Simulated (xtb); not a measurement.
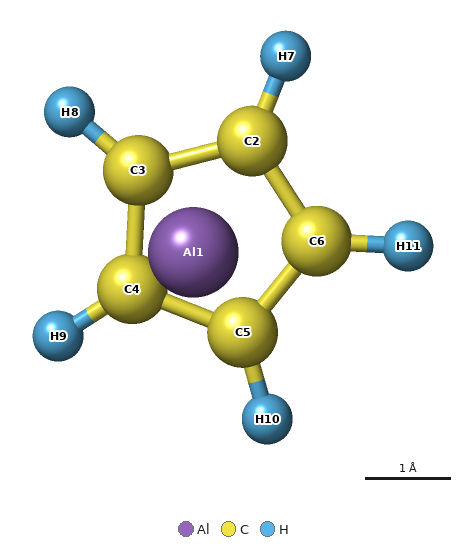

Fig. 1: The starting structure (ball-and-stick view, seen at a tilt; atoms are numbered from 1 in the order of the input). Sticks mark near contacts.

**Geometry relaxation of C5H5Al (part 1 of 3)**

C5H5Al, computed with GFN1-xTB (xtb 6.7.1).

The geometry comes from this level: GFN2-xTB.

**Output**
```
* xtb version 6.7.1
   ID    Z sym.   atoms
    1   13 Al     1
    2    6 C      2-6
    3    1 H      7-11

           -------------------------------------------------
          |                Calculation Setup                |
           -------------------------------------------------

          program call               : xtb struc.xyz --gfn 1 --ohess vtight
          coordinate file            : struc.xyz
          omp threads                :                     1

           -------------------------------------------------
          |                 G F N 1 - x T B                 |
           -------------------------------------------------

      * Hamiltonian:
        H0-scaling (s, p, d)           1.850000    2.250000    2.000000
        zeta-weighting                 0.000000
      * Dispersion:
        s8                             2.400000
        a1                             0.630000
        a2                             5.000000
        s9                             0.000000
      * Repulsion:
        kExp                           1.500000
        rExp                           1.000000
      * Coulomb:
        alpha                          2.000000
        third order                    atomic
        anisotropic                    false
      * Halogen bond correction:
        rad-scale                      1.300000
        damping                        0.440000

          ...................................................
          :                      SETUP                      :
          :.................................................:
          :  # basis functions                  40          :
          :  # atomic orbitals                  39          :
          :  # shells                           23          :
          :  # electrons                        28          :
          :  # halogen bonds                     0          :
          :  max. iterations                   250          :
          :  Hamiltonian                  GFN1-xTB          :
          :  restarted?                      false          :
          :  GBSA solvation                  false          :
          :  PC potential                    false          :
          :  electronic temp.          300.0000000     K    :
          :  accuracy                    1.0000000          :
          :  -> integral cutoff          0.2500000E+02      :
          :  -> integral neglect         0.1000000E-07      :
          :  -> SCF convergence          0.1000000E-05 Eh   :
          :  -> wf. convergence          0.2000000E-04 e    :
          :  Broyden damping             0.4000000          :
          :  net charge                          0          :
          :  unpaired electrons                  0          :
          ...................................................

 iter      E             dE          RMSdq      gap      omega  full diag
   1    -14.7565622 -0.147566E+02  0.960E+00    5.58       0.0  T
   2    -14.7670533 -0.104910E-01  0.580E+00    5.61       1.0  T
   3    -14.7673603 -0.307038E-03  0.240E-01    5.61       1.0  T
   4    -14.7676671 -0.306806E-03  0.475E-02    5.61       1.0  T
   5    -14.7676790 -0.119388E-04  0.426E-04    5.61      70.7  T
   6    -14.7676790 -0.153319E-08  0.561E-05    5.61     537.6  T
   7    -14.7676790 -0.651568E-11  0.324E-05    5.61     929.2  T

   *** convergence criteria satisfied after 7 iterations ***

         #    Occupation            Energy/Eh            Energy/eV
      -------------------------------------------------------------
         1        2.0000           -0.6515731             -17.7302
       ...           ...                  ...                  ...
         8        2.0000           -0.4754432             -12.9375
         9        2.0000           -0.4754043             -12.9364
        10        2.0000           -0.4667954             -12.7021
        11        2.0000           -0.4667501             -12.7009
        12        2.0000           -0.4465207             -12.1504
        13        2.0000           -0.3891119             -10.5883
        14        2.0000           -0.3891014             -10.5880 (HOMO)
        15                         -0.1830128              -4.9800 (LUMO)
        16                         -0.1829210              -4.9775
        17                         -0.1147698              -3.1230
        18                         -0.1147187              -3.1217
        19                         -0.1009998              -2.7483
       ...                                ...                  ...
        39                          0.6763129              18.4034
      -------------------------------------------------------------
                  HL-Gap            0.2060886 Eh            5.6080 eV
             Fermi-level           -0.2860571 Eh           -7.7840 eV

 SCC (total)                   0 d,  0 h,  0 min,  0.008 sec
 SCC setup                      ...        0 min,  0.000 sec (  0.892%)
 Dispersion                     ...        0 min,  0.000 sec (  0.397%)
 classical contributions        ...        0 min,  0.000 sec (  0.113%)
 integral evaluation            ...        0 min,  0.002 sec ( 24.488%)
 iterations                     ...        0 min,  0.002 sec ( 27.545%)
 molecular gradient             ...        0 min,  0.004 sec ( 44.379%)
 printout                       ...        0 min,  0.000 sec (  1.997%)

         :::::::::::::::::::::::::::::::::::::::::::::::::::::
         ::                     SUMMARY                     ::
         :::::::::::::::::::::::::::::::::::::::::::::::::::::
         :: total energy             -14.535069660196 Eh    ::
         :: gradient norm              0.014707040819 Eh/a0 ::
         :: HOMO-LUMO gap              5.607956255450 eV    ::
         ::.................................................::
         :: SCC energy               -14.767679038563 Eh    ::
         :: -> electrostatic           0.004952324621 Eh    ::
         :: repulsion energy           0.236553348309 Eh    ::
         :: dispersion energy         -0.003943969942 Eh    ::
         :: halogen bond corr.         0.000000000000 Eh    ::
         :: add. restraining           0.000000000000 Eh    ::
         :: total charge               0.000000000000 e     ::
         :::::::::::::::::::::::::::::::::::::::::::::::::::::

      -----------------------------------------------------------
     |                   =====================                   |
     |                        A N C O P T                        |
     |                   =====================                   |
     |               Approximate Normal Coordinate               |
     |                Rational Function Optimizer                |
      -----------------------------------------------------------

          ...................................................
          :                      SETUP                      :
          :.................................................:
          :   optimization level         verytight          :
          :   max. optcycles                   220          :
          :   ANC micro-cycles                  20          :
          :   degrees of freedom                27          :
          :.................................................:
          :   RF solver                   davidson          :
          :   write xtbopt.log                true          :
          :   linear?                        false          :
          :   energy convergence         0.1000000E-06 Eh   :
          :   grad. convergence          0.2000000E-03 Eh/α :
          :   maximum RF displ.          1.0000000          :
          :   Hlow (freq-cutoff)         0.1000000E-01      :
          :   Hmax (freq-cutoff)         5.0000000          :
          :   S6 in model hess.         20.0000000          :
          ...................................................

generating ANC from exact Hessian ...
Using Lindh-Hessian (1995)
 Shifting diagonal of input Hessian by    0.0000000000000000
 Lowest  eigenvalues of input Hessian
    0.000000    0.000000    0.000000    0.000000    0.000000    0.000000
    0.020275    0.020284    0.027096    0.027131    0.030189    0.091974
    0.092013    0.100080    0.100102    0.126084    0.126228    0.140562
 Highest eigenvalues
    1.001453    1.496186    1.733576    1.733778    1.796387    1.796750

........................................................................
.............................. CYCLE    1 ..............................
........................................................................

 iter      E             dE          RMSdq      gap      omega  full diag
   1    -14.7676790 -0.147677E+02  0.490E-07    5.61       0.0  T
   2    -14.7676790  0.195399E-13  0.189E-07    5.61  100000.0  T
   3    -14.7676790 -0.301981E-13  0.435E-08    5.61  100000.0  T
     SCC iter.                  ...        0 min,  0.001 sec
     gradient                   ...        0 min,  0.004 sec
 * total energy  :   -14.5350697 Eh     change       -0.1971756E-12 Eh
   gradient norm :     0.0147070 Eh/α   predicted     0.0000000E+00 (-100.00%)
   displ. norm   :     0.0578473 α      lambda       -0.8343701E-03
   maximum displ.:     0.0561625 α      in ANC's #17, #5, #12, ...

........................................................................
.............................. CYCLE    2 ..............................
........................................................................

 iter      E             dE          RMSdq      gap      omega  full diag
   1    -14.7574335 -0.147574E+02  0.378E-02    5.54       0.0  T
   2    -14.7574378 -0.430433E-05  0.174E-02    5.54       1.7  T
   3    -14.7574378 -0.501014E-07  0.644E-03    5.54       4.7  T
   4    -14.7574378 -0.252930E-08  0.468E-04    5.54      64.5  T
   5    -14.7574378 -0.109033E-08  0.356E-05    5.54     847.0  T
   6    -14.7574378 -0.176161E-10  0.697E-07    5.54   43235.4  T
     SCC iter.                  ...        0 min,  0.002 sec
     gradient                   ...        0 min,  0.004 sec
 * total energy  :   -14.5355493 Eh     change       -0.4796649E-03 Eh
   gradient norm :     0.0023213 Eh/α   predicted    -0.4185823E-03 ( -12.73%)
   displ. norm   :     0.0111763 α      lambda       -0.2484336E-04
   maximum displ.:     0.0105558 α      in ANC's #17, #5, #1, ...

........................................................................
.............................. CYCLE    3 ..............................
........................................................................

 iter      E             dE          RMSdq      gap      omega  full diag
   1    -14.7555148 -0.147555E+02  0.673E-03    5.53       0.0  T
   2    -14.7555149 -0.133509E-06  0.319E-03    5.53       9.5  T
   3    -14.7555149 -0.137536E-08  0.118E-03    5.53      25.5  T
   4    -14.7555149 -0.105459E-09  0.790E-05    5.53     381.6  T
   5    -14.7555149 -0.348503E-10  0.195E-05    5.53    1543.1  T
     SCC iter.                  ...        0 min,  0.001 sec
     gradient                   ...        0 min,  0.004 sec
 * total energy  :   -14.5355620 Eh     change       -0.1270259E-04 Eh
   gradient norm :     0.0001276 Eh/α   predicted    -0.1242375E-04 (  -2.20%)
   displ. norm   :     0.0009465 α      lambda       -0.4874614E-07
   maximum displ.:     0.0004755 α      in ANC's #1, #12, #17, ...

........................................................................
.............................. CYCLE    4 ..............................
........................................................................

 iter      E             dE          RMSdq      gap      omega  full diag
   1    -14.7554379 -0.147554E+02  0.654E-04    5.53       0.0  T
   2    -14.7554379 -0.824169E-09  0.309E-04    5.53      97.7  T
   3    -14.7554379 -0.241851E-10  0.107E-04    5.53     282.6  T
   4    -14.7554379 -0.617639E-11  0.214E-05    5.53    1411.7  T
     SCC iter.                  ...        0 min,  0.001 sec
     gradient                   ...        0 min,  0.004 sec
 * total energy  :   -14.5355621 Eh     change       -0.2773889E-07 Eh
   gradient norm :     0.0000509 Eh/α   predicted    -0.2562092E-07 (  -7.64%)
   displ. norm   :     0.0007487 α      lambda       -0.1193810E-07
   maximum displ.:     0.0006783 α      in ANC's #1, #2, #5, ...

   *** GEOMETRY OPTIMIZATION CONVERGED AFTER 4 ITERATIONS ***

------------------------------------------------------------------------
 total energy gain   :        -0.0004924 Eh       -0.3090 kcal/mol
 total RMSD          :         0.0205906 a0        0.0109 Å
 total power (kW/mol):        -0.3231959 (step)  -44.2710 (real)
------------------------------------------------------------------------

 ANCopt (total)                0 d,  0 h,  0 min,  0.029 sec
 optimizer setup                ...        0 min,  0.000 sec (  0.230%)
 model hessian                  ...        0 min,  0.001 sec (  2.930%)
 ANC generation                 ...        0 min,  0.000 sec (  0.574%)
 coordinate transformation      ...        0 min,  0.000 sec (  0.084%)
 single point calculation       ...        0 min,  0.027 sec ( 93.756%)
 optimization log               ...        0 min,  0.000 sec (  0.834%)
 hessian update                 ...        0 min,  0.000 sec (  0.059%)
 rational function              ...        0 min,  0.000 sec (  1.066%)

================
 final structure:
================
```

Time and hardware: the xtb run behind this (11 atoms in its input) took 0.54 s of wall time on one thread of Arm Neoverse V1. Command: `xtb struc.xyz --gfn 1 --ohess vtight > struc.out 2> xtb.err`. The host was shared, so the time is rough.
